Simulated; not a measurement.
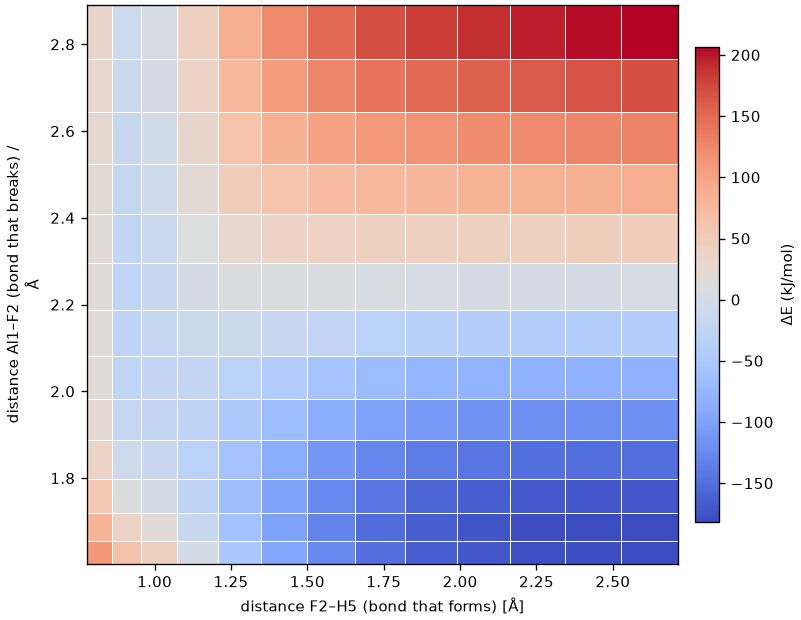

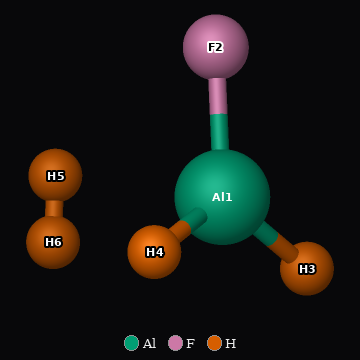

Energy landscape of the reacting system AlFH4 (fragments AlFH₂ + H₂ where the first distance is long, AlH₃ + FH where the second is long). 
- First axis: distance F2–H5 (bond that forms). Second axis: distance Al1–F2 (bond that breaks).
- Relaxed at each point: all other coordinates.
- The grid has 13 × 13 points.
- Points are written as (first, second).
- Energies: kJ/mol, counted from a guessed transition structure relaxed with its forming and breaking bonds held.
- Energies and slopes of some neighbouring points disagree (a jump in structure or state, or too coarse a mesh). The reference is spin-restricted, so regions where a bond is pulled apart into radicals are unreliable.
- Theory: RHF-MP2, frozen core/def2-TZVP.

The picture shows one coloured cell a grid point. The second picture is the structure at the lowest point.

> Summarise what can be read from the map.

The lowest grid point is at (2.619 Å, 1.683 Å), −182 kJ/mol from a guessed transition structure relaxed with its forming and breaking bonds held. It lies in a valley that leaves the map towards separated partners. Some other grid points that lie below all their computed neighbours, which need not make them true minima: (0.900 Å, 2.134 Å) (155 kJ/mol higher). The highest grid point, (2.619 Å, 2.829 Å), lies 388 kJ/mol above the lowest.

Time for the 169 points that were run: 17 min on 1 thread of Arm Neoverse V2 (shared host).
